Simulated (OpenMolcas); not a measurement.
Run report: BH2Cl (charge −1), excited-state calculation (part 1 of 2)

- system: BH2Cl, charge −1, multiplicity 2, SMILES [BH2-]Cl
- method: FCI/STO-3G, ROHF (OpenMolcas 26.06)

The geometry comes from this level: GFN2-xTB.

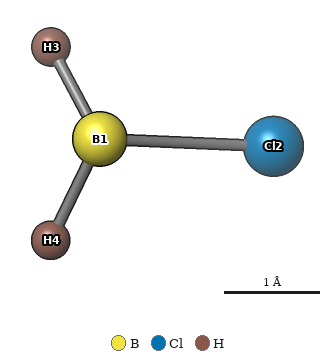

Figure 1. The input geometry (ball-and-stick view, seen on its broad side; atoms are numbered from 1 in the order of the input).

**Input**
```
* BClH2 full CI

&GATEWAY
 BasLib=$CurrDir
 Coord=coord.xyz
 Basis=STO-3G
 Group=NoSym

&SEWARD

&RASSCF
 FileOrb=$CurrDir/step1.RasOrb
 Spin=2
 Nactel=13 0 0
 Inactive=6
 Ras2=10
 CIRoot=4 4 1
 OrbListing=Nothing
 OrbAppear=Compact
 CIOnly

&RASSI
 NrOfJobIphs=1 all
```

**File coord.xyz**
```
4

B     -0.072740    -0.194320    -0.337270
Cl     1.390160     0.062360     0.884750
H     -0.963970    -0.752550     0.264630
H     -0.353460     0.884500    -0.812110
```

Launch command:
```bash
export MOLCAS_MEM=1860
pymolcas step3.inp > step3.log
```

**What the program printed**
```
--- Start Module: gateway ---

                                              &GATEWAY

                       available to each process: 1.9 GB of memory, 1 thread

 Basis Set     1 Label: B.STO-3G
 Basis set is read from library:.
 basistype.tbl is not found

 Basis Set     2 Label: CL.STO-3G
 Basis set is read from library:.
 basistype.tbl is not found

 Basis Set     3 Label: H.STO-3G
 Basis set is read from library:.
 basistype.tbl is not found

++    Symmetry information:
      ---------------------

                    Character Table for C1

                             E
                    a        1  x, y, xy, Rz, z, xz, Ry, yz, Rx, I
--

++    Basis set information:
      ----------------------

      Basis set label: B.STO-3G.........

      Electronic valence basis set:
      ------------------
      Associated Effective Charge   5.000000 au
      Associated Actual Charge      5.000000 au
      Nuclear Model: Point charge

      Shell  nPrim  nBasis  Cartesian Spherical Contaminant
         s       6       2        X
         p       3       1        X

      Basis set label: CL.STO-3G.........

      Electronic valence basis set:
      ------------------
      Associated Effective Charge  17.000000 au
      Associated Actual Charge     17.000000 au
      Nuclear Model: Point charge

      Shell  nPrim  nBasis  Cartesian Spherical Contaminant
         s       9       3        X
         p       6       2        X

      Basis set label: H.STO-3G.........

      Electronic valence basis set:
      ------------------
      Associated Effective Charge   1.000000 au
      Associated Actual Charge      1.000000 au
      Nuclear Model: Point charge

      Shell  nPrim  nBasis  Cartesian Spherical Contaminant
         s       3       1        X
--

++    Molecular structure info:
      -------------------------

                    ************************************************
                    **** Cartesian Coordinates / bohr, angstrom ****
                    ************************************************

     Center  Label                x              y              z                     x              y              z
        1      B1              -0.137459      -0.367212      -0.637348             -0.072740      -0.194320      -0.337270
        2      CL2              2.627022       0.117843       1.671935              1.390160       0.062360       0.884750
        3      H3              -1.821639      -1.422113       0.500078             -0.963970      -0.752550       0.264630
        4      H4              -0.667943       1.671463      -1.534665             -0.353460       0.884500      -0.812110

                    ***************************************
                    *    InterNuclear Distances / bohr    *
                    ***************************************

               1 B1            2 CL2           3 H3            4 H4
    1 B1       0.000000
    2 CL2      3.634614        0.000000
    3 H3       2.289764        4.851319        0.000000
    4 H4       2.289713        4.853124        3.878326        0.000000

                    *******************************************
                    *    InterNuclear Distances / angstrom    *
                    *******************************************

               1 B1            2 CL2           3 H3            4 H4
    1 B1       0.000000
    2 CL2      1.923355        0.000000
    3 H3       1.211691        2.567208        0.000000
    4 H4       1.211664        2.568163        2.052322        0.000000

                    **************************************
                    *    Valence Bond Angles / degree    *
                    **************************************
                          Atom centers                 Phi
                      3 H3       1 B1       4 H4       115.75
--

            Nuclear Potential Energy             35.01850661 au

--- Stop Module: gateway /rc=_RC_ALL_IS_WELL_ ---

--- Start Module: seward ---

                                              &SEWARD

                       available to each process: 1.9 GB of memory, 1 thread

               SEWARD will generate:
                  Multipole Moment integrals up to order  2
                  Kinetic Energy integrals
                  Nuclear Attraction integrals (point charge)
                  One-Electron Hamiltonian integrals
                  Velocity integrals
                  Orbital angular momentum around (  1.8303   0.0069   1.0503 )
                  Velocity quadrupole around (  1.8303   0.0069   1.0503 )
                  Two-Electron Repulsion integrals

                   Integrals are discarded if absolute value <: 1.00E-14
                   Integral cutoff threshold is set to       <: 1.00E-16

            Nuclear Potential Energy             35.01850661 au

      Basis set specifications :
      Symmetry species         a
      Basis functions           16

--- Stop Module: seward /rc=_RC_ALL_IS_WELL_ ---

--- Start Module: rasscf ---

                                              &RASSCF

                       available to each process: 1.9 GB of memory, 1 thread

      Header of the ONEINT file:
      --------------------------

      OrdInt status: non-squared

      Cartesian coordinates in angstrom:
      -----------------------------------------------------
      No.  Label        X            Y            Z
      -----------------------------------------------------
       1   B1        -0.07274000  -0.19432000  -0.33727000
       2   CL2        1.39016000   0.06236000   0.88475000
       3   H3        -0.96397000  -0.75255000   0.26463000
       4   H4        -0.35346000   0.88450000  -0.81211000
      -----------------------------------------------------
      Nuclear repulsion energy =   35.01850661

++    Wave function specifications:
      -----------------------------

      Number of closed shell electrons          12
      Number of electrons in active shells      13
      Max number of holes in RAS1 space          0
      Max nr of electrons in RAS3 space          0
      Number of inactive orbitals                6
      Number of active orbitals                 10
      Number of secondary orbitals               0
      Spin quantum number                      0.5
      State symmetry                             1
--

++    Orbital specifications:
      -----------------------

      Symmetry species                           1
                                                 a
      Frozen orbitals                            0
      Inactive orbitals                          6
      Active orbitals                           10
      RAS1 orbitals                              0
      RAS2 orbitals                             10
      RAS3 orbitals                              0
      Secondary orbitals                         0
      Deleted orbitals                           0
      Number of basis functions                 16
--

++    CI expansion specifications:
      ----------------------------

      Number of CSFs                         13860
      Number of determinants                 25200
      Number of root(s) required                 4
      Root chosen for geometry opt.              4
      CI roots used                              1     2     3     4
      weights                                0.250 0.250 0.250 0.250
      highest root included in the CI            4
      max. size of the explicit Hamiltonian    200
--

++    Optimization specifications:
      ----------------------------

      RASSCF algorithm: Conventional
      Maximum number of macro iterations       200
      Maximum number of SX iterations          100
      Threshold for RASSCF energy            1.000E-08
      Threshold for max MO rotation          1.000E-01
      Threshold for max BLB element          1.000E-04
      Level shift parameter                  5.000E-01
      Make Quasi-Newton update
--

      The MO-coefficients are taken from the file:
      step1.RasOrb
      Title: RASSCF canonical orbitals for CASPT2

      Total molecular charge   -1.00

      ************************************************************************************************************************
      *                                            Wave function control section                                             *
      ************************************************************************************************************************

                                         CASCI only, no orbital optimization will be done.
                                         -------------------------------------------------

          iter iter root      energy       change     param      element    value   shift minimum  type update hh:mm:ss
 Nr of preliminary CI iterations:  13
        1   1    0    0  -479.77892077    0.00E+00   0.00E+00    6  15 1 -2.05E-02*  0.00   0.00    SX    NO    0:00:02

      ************************************************************************************************************************
                                                      Wave function printout:
                       occupation of active orbitals, and spin coupling of open shells (u,d: Spin up or down)
      ************************************************************************************************************************

      Note: transformation to natural orbitals
      has been made, which may change the order of the CSFs.

      printout of CI-coefficients larger than  0.05 for root  1
      energy=    -480.034726
      conf/sym  1111111111     Coeff  Weight
             1  222222u000   0.98328 0.96685

      printout of CI-coefficients larger than  0.05 for root  2
      energy=    -479.761840
      conf/sym  1111111111     Coeff  Weight
             3  2222220u00  -0.95129 0.90496
             9  22222200u0   0.05309 0.00282
            42  2222u2du00  -0.15167 0.02300
           137  222u22du00   0.05212 0.00272
           327  2u2222du00  -0.14388 0.02070

      printout of CI-coefficients larger than  0.05 for root  3
      energy=    -479.688393
      conf/sym  1111111111     Coeff  Weight
             2  22222u2000  -0.81416 0.66286
             7  22222u0200   0.06216 0.00386
            21  222222000u   0.07226 0.00522
           140  222u2u2d00  -0.07489 0.00561
           231  22u2222000  -0.50382 0.25384
           234  22u222ud00   0.07254 0.00526
           267  22u22d200u  -0.08269 0.00684
           336  2u222d20u0  -0.05913 0.00350
           361  2u2222d00u  -0.05231 0.00274
          1211  220222200u  -0.05440 0.00296
          1269  2ud22220u0  -0.06036 0.00364

      printout of CI-coefficients larger than  0.05 for root  4
      energy=    -479.630724
      conf/sym  1111111111     Coeff  Weight
             9  22222200u0   0.06804 0.00463
            41  2222u22000  -0.60697 0.36842
            46  2222u20200   0.05587 0.00312
           136  222u222000  -0.70657 0.49924
           141  222u220200   0.05260 0.00277
           241  22u22d20u0  -0.05545 0.00307
           326  2u22222000  -0.19989 0.03996
           327  2u2222du00   0.07465 0.00557
           591  222ud22u00   0.08525 0.00727
           891  2220222u00   0.07793 0.00607
          1641  222uu22d00  -0.05562 0.00309

      Natural orbitals and occupation numbers for root  1
      sym 1:   1.999870   1.980019   1.976436   1.985622   1.998805   1.999572   1.000662   0.016014   0.022630   0.020372

      Natural orbitals and occupation numbers for root  2
      sym 1:   1.999876   1.969484   1.972353   1.987571   1.992399   1.999605   0.042361   0.997455   0.016612   0.022282

      Natural orbitals and occupation numbers for root  3
      sym 1:   1.999854   1.961703   1.982039   1.985549   1.999744   1.023573   1.956691   0.029781   0.035390   0.025677

      Natural orbitals and occupation numbers for root  4
      sym 1:   1.999138   1.969873   1.960401   1.031008   1.996246   1.999369   1.945093   0.045176   0.028313   0.025383

      ************************************************************************************************************************
      *                                                    Final results                                                     *
      ************************************************************************************************************************

++    Final optimization conditions:
      ------------------------------

      Average CI energy                            -479.77892077
      RASSCF energy for state  4                   -479.63072415
      Super-CI energy                                 0.00000000
      RASSCF energy change                            0.00000000
      Max change in MO coefficients               0.000E+00
      Max non-diagonal density matrix element     0.000E+00
      Maximum BLB matrix element                 -2.052E-02
      (orbital pair   6,  15 in symmetry   1)
      Norm of electronic gradient            4.233E-02
--

      Final state energy(ies):
      ------------------------

::    RASSCF root number  1 Total energy:   -480.03472566
::    RASSCF root number  2 Total energy:   -479.76184028
::    RASSCF root number  3 Total energy:   -479.68839301
::    RASSCF root number  4 Total energy:   -479.63072415
      Von Neumann Entropy (Root   1) =  0.73901

      Mulliken population analysis for root number:  1
      -----------------------------------------------

++    Molecular charges:
      ------------------

      Mulliken charges per centre
      ---------------------------

                B1      CL2     H3      H4
      Total    5.1127 17.5235  1.1819  1.1819

      N-E     -0.1127 -0.5235 -0.1819 -0.1819

      Total electronic charge=   25.000000

      Total            charge=   -1.000000
--

      Expectation values of various properties for root number:  1
      -----------------------------------------------------------

++    Molecular properties:
      ---------------------
```

Timing: the OpenMolcas run behind this (4 atoms in its input) took 12 s on one thread of Arm Neoverse V2. The host was shared with other jobs, which can slow a run.
